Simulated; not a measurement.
**What other settings do to the phonons of Cd2Ge (model cell, started as cuprite)**

Which inputs matter for the phonons of Cd2Ge (model cell, started as cuprite), and which break the run?

Program: an electronic-structure code. Level of theory: DFT PBEsol, scalar-relativistic, plane waves, PAW. Results are calculated unless marked as measured.

The structure was built from a prototype and need not be the compound's stable phase.

In doubt: the program warns that the response may not be converged on this k-mesh, which bears on the force constants and all frequencies.

## 1. The starting structure

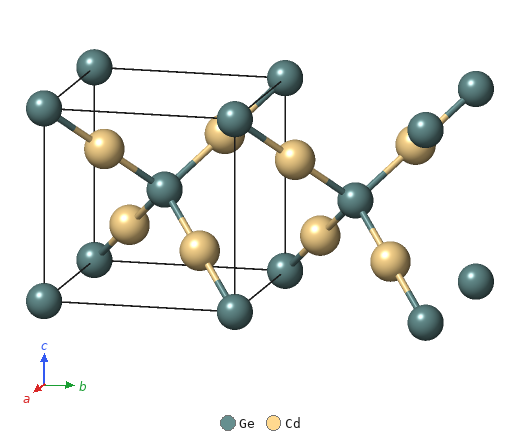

Start, viewed slightly off an axis; germanium teal, cadmium orange. 1×2×1 cells are drawn. Bonds to atoms that aren't drawn are left out. Some periodic images of atoms are drawn too.

## 2. Zone-centre response

The cell comes from relaxations at this level that are not shown. The zone centre is the only wavevector solved here; it holds the modes that light can see, as far as symmetry allows. The response to a homogeneous field gives the Born charges and the dielectric tensor, and its change with displacement the Raman tensors.

File input.yaml:

```yaml
crystal:
  lattice:
    - [5.8040570289, 0.0, 0.0]
    - [0.0, 5.8040570289, 0.0]
    - [0.0, 0.0, 5.8040570289]
  atoms:
    - { symbol: Ge, position: [0.0, 0.0, 0.0] }
    - { symbol: Ge, position: [0.5, 0.5, 0.5] }
    - { symbol: Cd, position: [0.25, 0.25, 0.25] }
    - { symbol: Cd, position: [0.75, 0.75, 0.25] }
    - { symbol: Cd, position: [0.75, 0.25, 0.75] }
    - { symbol: Cd, position: [0.25, 0.75, 0.75] }
kpoints:
  mp_grid: { grid: [4, 4, 4] }
hamiltonian:
  xc: pbesol
scf:
  occupations: { method: fixed }
output:
  eigenvalues: true
phonons:
  method: dfpt
  dielectric: true
  rigid_motions: translations
  raman: true
```

On the command line:

```
dft run input.yaml --threads 8 --pin off --max-ram 14336MiB --backend cpu --events-out ev --progress --plain --runs-dir out
```

Numbers of over 12 decimals in the logs are rounded to 6 here.

Log:

```text
Engine: dft, aarch64-unknown-linux-gnu
Pseudopotentials: kind: paw
Pseudopotential: Ge, paw, valence charge 14, recommended cutoff 420 eV (normal), Ge.paw
Pseudopotential: Cd, paw, valence charge 20, recommended cutoff 420 eV (normal), Cd.paw
Functional definition: PBEsol
  exchange = pbesol_x
  correlation = pbesol_c
Crystal: 6 atoms, lattice volume = 195.522 Å³
Basis set: ecut = 420 eV, 3887 PW (Γ), exchange–correlation on 80×80×80 points (8 copies of the dense FFT grid, shifted against one another)
Bands: 65, of which v1, the nominal top of the filled ones, is band 54 counted from 1 (53 counted from 0)
Symmetry: 48 space group operations
k-points: 24 of 64 (irreducible under 2 space group operations, time reversal used)
Non-local potential: Ge, projectors of the file, l = 0: 2, l = 1: 2, l = 2: 3, l = 3: 1
Non-local potential: Cd, projectors of the file, l = 0: 3, l = 1: 2, l = 2: 2, l = 3: 1
PAW form: soft (Blöchl's): semilocal exchange-correlation on the pseudo side does not see the compensation charge
PAW frozen core: Ge, regenerated for the run's functional, and the local potential with it (the file was generated under x = pbe(κ = 0.804, μ = 0.219515), c = pbe(β = 0.066725))
PAW frozen core: Cd, regenerated for the run's functional, and the local potential with it (the file was generated under x = pbe(κ = 0.804, μ = 0.219515), c = pbe(β = 0.066725))
PAW one-centre angular grid: Ge, 590 points (default); XC on 64 Gauss nodes
PAW one-centre angular grid: Cd, 590 points (default); XC on 64 Gauss nodes
Initial density: superposition of atomic densities (neutral atoms: chi_scale 0, normalization atom), corrected by the library's trained network
Initial wavefunctions: pseudopotential atomic-orbital guess
Functional: x = pbesol(κ = 0.804, μ = 0.123457), c = pbesol(β = 0.046)
SCF iter   1: F=—  HF=-41241.096103 eV  |F-HF|=—  |Δ(HF+E_count)|=         —  Δρ=3.60e-3  dr2=3.72e-2  ethr=1.77e-3  ⟨swp⟩=4.5  Hψ=4635  notcnv=0  defer=204
preconditioner: auto → Resta (q_TF=auto, 2.471 Å⁻¹)  ε∞=3.3  [insulator: Δε(μ)=0.696 eV  Ē_g=15.225 eV  n_scr=56 (ndim 8)  ℏωp=23.2 eV  f_vac=0.211  ε∞_Penn≈3.3]
SCF iter   2: F=—  HF=-41241.086175 eV  |F-HF|=—  |Δ(HF+E_count)|=   9.93e-3  Δρ=9.92e-4  dr2=3.40e-3  ethr=3.44e-5  ⟨swp⟩=2.3  Hψ=2524  notcnv=0  defer=209
SCF iter   3: F=—  HF=-41241.085619 eV  |F-HF|=—  |Δ(HF+E_count)|=   5.56e-4  Δρ=4.60e-4  dr2=6.32e-4  ethr=3.14e-6  ⟨swp⟩=2.2  Hψ=1984  notcnv=0  defer=209
SCF iter   4: F=—  HF=-41241.085718 eV  |F-HF|=—  |Δ(HF+E_count)|=   9.84e-5  Δρ=1.40e-4  dr2=5.68e-5  ethr=5.85e-7  ⟨swp⟩=2.0  Hψ=2114  notcnv=0  defer=209
SCF iter   5: F=—  HF=-41241.085761 eV  |F-HF|=—  |Δ(HF+E_count)|=   4.30e-5  Δρ=4.07e-5  dr2=2.78e-6  ethr=5.26e-8  ⟨swp⟩=2.0  Hψ=2357  notcnv=0  defer=119
SCF iter   6: F=—  HF=-41241.085751 eV  |F-HF|=—  |Δ(HF+E_count)|=   1.01e-5  Δρ=1.87e-5  dr2=4.57e-7  ethr=2.57e-9  ⟨swp⟩=2.0  Hψ=2357  notcnv=0  defer=115
SCF iter   7: F=—  HF=-41241.085751 eV  |F-HF|=—  |Δ(HF+E_count)|=   5.66e-7  Δρ=3.12e-6  dr2=2.58e-8  ethr=4.24e-10  ⟨swp⟩=2.0  Hψ=2357  notcnv=0  defer=115
SCF iter   8: F=—  HF=-41241.085751 eV  |F-HF|=—  |Δ(HF+E_count)|=   3.80e-8  Δρ=6.69e-7  dr2=1.17e-9  ethr=2.39e-11  ⟨swp⟩=2.0  Hψ=2357  notcnv=0  defer=115
SCF iter   9: F=-41241.085751 eV  HF=-41241.085751 eV  |F-HF|=2.18e-11  |Δ(HF+E_count)|=   1.60e-9  Δρ=1.18e-7  dr2=4.31e-11  ethr=1.00e-12  ⟨swp⟩=12.4  Hψ=8464  notcnv=0
SCF 1 converged in 9 iterations: F = -41241.085751 eV  dr2 = 4.31e-11
  greatest PAW one-centre occupation: 1.000 electrons in one spin orbital (limit 2), on the Cd atom at site 5 (counted from 0), in its partial waves of l = 0
DFPT response loops at Γ: preconditioner auto → none (the input reference at scf.mixing.eps_inf says where Resta's filter doesn't serve); β = 0.50; Broyden in place of MSR1
── the response to a field inside a basis, on 10×10×10 k-points: an SCF that follows is theirs, and a resumed run solves both again ──
Bands: 55, of which v1, the nominal top of the filled ones, is band 54 counted from 1 (53 counted from 0)
k-points: 35
Initial density: handed on by an earlier stage of this run
Initial wavefunctions: pseudopotential atomic-orbital guess (no wavefunctions were taken with the density)
Eigensolver: Dense (35 Hₖ)
SCF iter   1: F=—  HF=-41240.747154 eV  |F-HF|=—  |Δ(HF+E_count)|=         —  Δρ=5.52e-4  dr2=3.74e-4  ethr=1.00e-1
preconditioner: auto → Resta (q_TF=auto, 2.471 Å⁻¹)  ε∞=4.4  [insulator: Δε(μ)=0.716 eV  Ē_g=12.612 eV  n_scr=56 (ndim 8)  ℏωp=23.2 eV  f_vac=0.202  ε∞_Penn≈4.4]
SCF iter   2: F=—  HF=-41240.747038 eV  |F-HF|=—  |Δ(HF+E_count)|=   1.16e-4  Δρ=1.99e-4  dr2=7.36e-5  ethr=3.46e-7
SCF iter   3: F=—  HF=-41240.747037 eV  |F-HF|=—  |Δ(HF+E_count)|=   1.33e-6  Δρ=8.42e-5  dr2=1.73e-5  ethr=6.82e-8
SCF iter   4: F=—  HF=-41240.747037 eV  |F-HF|=—  |Δ(HF+E_count)|=   2.96e-7  Δρ=1.99e-5  dr2=7.77e-7  ethr=1.60e-8
SCF iter   5: F=—  HF=-41240.747037 eV  |F-HF|=—  |Δ(HF+E_count)|=   8.70e-8  Δρ=9.07e-6  dr2=1.70e-7  ethr=7.19e-10
SCF iter   6: F=—  HF=-41240.747037 eV  |F-HF|=—  |Δ(HF+E_count)|=   1.09e-7  Δρ=2.00e-6  dr2=9.77e-9  ethr=1.57e-10
SCF iter   7: F=—  HF=-41240.747037 eV  |F-HF|=—  |Δ(HF+E_count)|=   1.02e-8  Δρ=3.27e-7  dr2=2.81e-10  ethr=9.04e-12
SCF iter   8: F=-41240.747037 eV  HF=-41240.747037 eV  |F-HF|=0.00e0  |Δ(HF+E_count)|=  3.06e-10  Δρ=5.93e-8  dr2=1.20e-11  ethr=1.00e-12
SCF 1 converged in 8 iterations: F = -41240.747037 eV  dr2 = 1.20e-11
  greatest PAW one-centre occupation: 1.000 electrons in one spin orbital (limit 2), on the Cd atom at site 3 (counted from 0), in its partial waves of l = 0
DFPT response loops at Γ: mixed as the last ones told, above
DFPT response loops at Γ: mixed as the last ones told, above
WARN: field response: the Raman tensors and χ⁽²⁾ stand inside a basis, whose 10×10×10 points do not settle the susceptibility there: take them as unconverged, whatever they are read to err by, and compare with a denser kpoints.mp_grid
WARN: field response: inside a basis, on 10×10×10 points, no mesh in reach settles it: take ε∞, Z* and everything formed from them with what they may err, as stated (eps_inf_uncertainty, zstar_uncertainty_e), and compare with field_mesh: kpoints on a denser kpoints.mp_grid
WARN: field response: ε∞ stands inside a basis, on 10×10×10 points; the force constants stand on the 4×4×4 k-mesh, whose period is 7.52 times the interband length at k = (0.0000, 0.0000, 0.0000), direct gap 0.825 eV, under 14: take them and everything formed from them as unconverged, and compare with a denser kpoints.mp_grid
SCF converged after 9 iterations
Free energy (F): -41241.085751 eV
Harris-Foulkes:  -41241.085751 eV  (|F-HF|=2.18e-11)
Internal energy: -41241.085751 eV  (E = F + TS)
E sigma→0 (E₀):  -41241.085751 eV
Fermi energy:    6.240813 eV
--- Per-component energies (eV) ---
  E_band       = -2490.691669
  E_kinetic    = 2241.614463
  E_local      = -21324.423836  (includes V_loc(G=0)·N_el)
  E_nonlocal   = 979.860895
  E_hartree    = 9700.831600
  E_xc         = -849.208201
  E_vxc        = -1010.010718  (∫ρ·V_xc dr)
  E_paw        = -20009.264187  (= ΣΔE_a)
  E_vpaw       = -2779.395998  (= ΣTr[D̂ρ^β])
  E_aug_tail   = 0.000596  (compensation charges beyond the density's cutoff)
  E_ewald      = -11983.700792
  E_core_change = 3.203711  (= ΣΔE_core)
  E_smearing   = -0.000000  (= −TS)
  E_closure    = 0.000000  (closes the sum)
  Σ components = -41241.085751   (vs F -41241.085751, Δ=0.00e0)
--- Band table (eV; the first three rows and the last of 24) ---
  k-point 0: bands = [... 50 lower, 4.0687, 6.0827, 6.0827, 6.0827, 6.9078, 6.9433, 6.9433, 10.8861, ... 7 higher]
  k-point 1: bands = [... 50 lower, 4.1318, 4.7908, 6.0314, 6.0314, 7.2773, 8.0989, 8.4236, 9.6884, ... 7 higher]
  k-point 2: bands = [... 50 lower, 4.2039, 4.2039, 5.9542, 5.9542, 8.2366, 8.2366, 10.0584, 10.0584, ... 7 higher]
  k-point 23: bands = [... 50 lower, 3.3717, 4.6334, 4.6334, 4.6334, 9.5281, 9.5281, 9.5281, 10.2026, ... 7 higher]
--- Phonons (Γ-DFPT): 2 representative perturbations + reference, on 24 of 64 k-points (Σ response iterations 8) ---
  k mesh reduced under 2 symmetry operations, with k and −k counted as one. Each operation leaves every solved perturbation unchanged. A smaller set is not considered because the run solves the response to a homogeneous field
  ASR residual: 2.320e-5 → 0.000e0 eV/Å²; symmetrization residual: 1.875e-5 eV/Å²
  ASR residual per site (eV/Å²): 2.32e-5 2.32e-5 1.28e-5 1.28e-5 1.28e-5 1.28e-5
  Γ frequencies (cm⁻¹): 0.00 0.00 0.00 6.81 6.81 6.81 50.67 50.67 50.67 72.95 72.95 175.11 175.11 175.11 183.68 255.48 255.48 255.48
  ε∞ (high-frequency dielectric tensor):
       14.649308     0.000000     0.000000
        0.000000    14.649308     0.000000
        0.000000     0.000000    14.649308
  ε⁰ (static dielectric tensor: ions relaxed, cell fixed):
       16.005112     0.000000     0.000000
        0.000000    16.005112    -0.000000
        0.000000    -0.000000    16.005112
  ε⁰ − ε∞ (ionic part):
        1.355805     0.000000     0.000000
        0.000000     1.355805    -0.000000
        0.000000    -0.000000     1.355805
  softest optical mode at Γ: 6.81 cm⁻¹; the repairs (sum rule, projections) moved no ω² at Γ by more than (1.16 cm⁻¹)²
  Born effective charges Z* (e; rows j = field, columns β = displacement):
    site 0:
        -1.33925   -0.00000   -0.00000
        -0.00000   -1.33925    0.00000
        -0.00000   -0.00000   -1.33925
    site 1:
        -1.33925   -0.00000   -0.00000
        -0.00000   -1.33925    0.00000
        -0.00000   -0.00000   -1.33925
    site 2:
         0.66962    1.04068    1.04068
         1.04068    0.66962    1.04068
         1.04068    1.04068    0.66962
    site 3:
         0.66962    1.04068   -1.04068
         1.04068    0.66962   -1.04068
        -1.04068   -1.04068    0.66962
    site 4:
         0.66962   -1.04068    1.04068
        -1.04068    0.66962   -1.04068
         1.04068   -1.04068    0.66962
    site 5:
         0.66962   -1.04068   -1.04068
        -1.04068    0.66962    1.04068
        -1.04068    1.04068    0.66962
  Z* charge neutrality: 7.089e-3 e pre-enforcement
  solved inside a basis spanned on kpoints, on 10×10×10 k-points transformed towards the longest dipole, which do not settle them: ε∞ is read to err by 1.7e-1, Z* by 4.9e-2 e (field_mesh: kpoints solves on kpoints); Z* is corrected for what the basis lacks
  Raman tensors (in the event stream and the table raman_tensors.tsv): an entry may err by 9.4e1 Å², one of the second-order susceptibility by 5.3e-17 pm/V (basis, points and sum rule); their sum over the sites missed zero by 7.105e-15 Å² ahead of its enforcement
  optical modes at Γ without the LO–TO term, one row a degenerate level:
      ω (cm⁻¹)  modes    IR ((D/Å)²/amu)  static Raman (Å⁴/amu)  depolarisation
          6.81      3             0.0000                 0.0000               —
         50.67      3             0.5929                 0.0000               —
         72.95      2             0.0000                 0.0000               —
        175.11      3             0.0000              4453.7260           0.750
        183.68      1             0.0000                 0.0000               —
        255.48      3             9.2642                 0.0000               —
  optical modes at Γ + LO–TO along q̂ = [1.0000, 0.0000, 0.0000]:
      ω (cm⁻¹)  modes    IR ((D/Å)²/amu)  static Raman (Å⁴/amu)  depolarisation
          6.81      3             0.0000                 0.0000               —
         50.67      2             0.3953                 0.0000               —
         52.05      1             0.1839                 0.0000               —
         72.95      2             0.0000                 0.0000               —
        175.11      3             0.0000              4453.7260           0.750
        183.68      1             0.0000                 0.0000               —
        255.48      2             6.1761                 0.0000               —
        259.95      1             3.1018                 0.0000               —
  optical modes at Γ + LO–TO along q̂ = [0.0000, 1.0000, 0.0000]:
      ω (cm⁻¹)  modes    IR ((D/Å)²/amu)  static Raman (Å⁴/amu)  depolarisation
          6.81      3             0.0000                 0.0000               —
         50.67      2             0.3953                 0.0000               —
         52.05      1             0.1839                 0.0000               —
         72.95      2             0.0000                 0.0000               —
        175.11      3             0.0000              4453.7260           0.750
        183.68      1             0.0000                 0.0000               —
        255.48      2             6.1761                 0.0000               —
        259.95      1             3.1018                 0.0000               —
  optical modes at Γ + LO–TO along q̂ = [0.0000, 0.0000, 1.0000]:
      ω (cm⁻¹)  modes    IR ((D/Å)²/amu)  static Raman (Å⁴/amu)  depolarisation
          6.81      3             0.0000                 0.0000               —
         50.67      2             0.3953                 0.0000               —
         52.05      1             0.1839                 0.0000               —
         72.95      2             0.0000                 0.0000               —
        175.11      3             0.0000              4453.7260           0.750
        183.68      1             0.0000                 0.0000               —
        255.48      2             6.1761                 0.0000               —
        259.95      1             3.1018                 0.0000               —
```

Run time: 6.8 min. Hardware: 8 threads of Arm Neoverse V2, shared host; peak memory 2.7 GiB.

This step gave:

| Property | Result |
| --- | --- |
| gap on the k-mesh | 0.6670 eV |
| volume per atom | 32.59 Å³ |
| sum-rule residual before enforcement | 2.32e-5 eV/Å² |
| miss of the charge sum rule | 0.007089 e |
| estimated error of the dielectric tensor | 0.1712 |
| estimated error of the Born charges | 0.04873 e |
| point group | m-3m |
| highest optical mode at the zone centre (no LO-TO term) | 255.5 cm⁻¹ |
| lowest optical zone-centre mode | 6.81 cm⁻¹ |
| mean high-frequency dielectric constant | 14.65 |
| largest Born charge (third of the trace) | -1.339 e |
| mean static dielectric constant | 16.01 |
| top of the zone-centre spectrum with the field | 259.9 cm⁻¹ |

Without the LO-TO term. Patterns of degenerate modes are one choice out of their space. The modes at Γ (shares of kinetic energy by element, %):

```
mode  frequency (cm⁻¹)  symmetry  Ge %  Cd %
   1               0.0  acoustic    24    76
   2               0.0  acoustic    24    76
   3               0.0  acoustic    24    76
   4               6.8       T2u     0   100
   5               6.8       T2u     0   100
   6               6.8       T2u     0   100
   7              50.7       T1u    23    77
   8              50.7       T1u    23    77
   9              50.7       T1u    23    77
  10              73.0        Eu     0   100
  11              73.0        Eu     0   100
  12             175.1       T2g   100     0
  13             175.1       T2g   100     0
  14             175.1       T2g   100     0
  15             183.7       A2u     0   100
  16             255.5       T1u    53    47
  17             255.5       T1u    53    47
  18             255.5       T1u    53    47
```

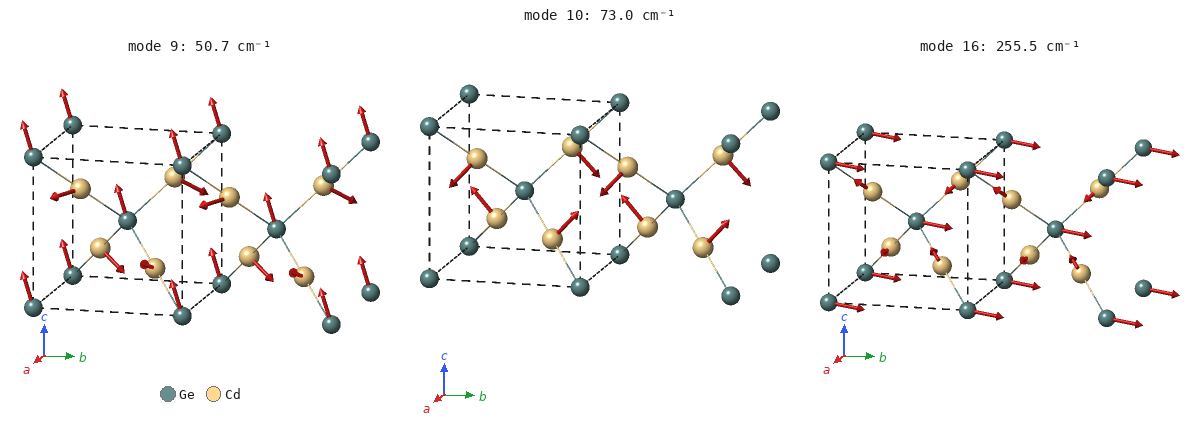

Displacement patterns of modes 9, 10 and 16 at Γ; arrows are exaggerated. Bonds to atoms that aren't drawn are left out. 1×2×1 cells are drawn. Some periodic images of atoms are drawn too.

Before it was imposed, the acoustic sum rule was missed by 2.3e-5 eV/Å² and the charge sum rule by 0.0071 e. Small misses are needed for a sound result but don't prove that mesh and cutoff are converged. The lowest optical mode is real, 6.8 cm⁻¹.

The log warns of the k mesh: “the force constants stand on the 4×4×4 k-mesh, whose period is 7.52 times the interband length at k = (0.0000, 0.0000, 0.0000), direct gap 0.825 eV, under 14: take them and everything formed from them as unconverged”.

(Part 1 of 2 ends here.)

[Logs are printed without paths, hosts, clocks, repeated set-up lines and the standing remarks that a program may print on its own settings, such as how far it seeks lower states.]

[Hosts, paths, dates, database ids (printed as entryN), source tags and the programs' standing remarks are cut or masked in the printed files.]
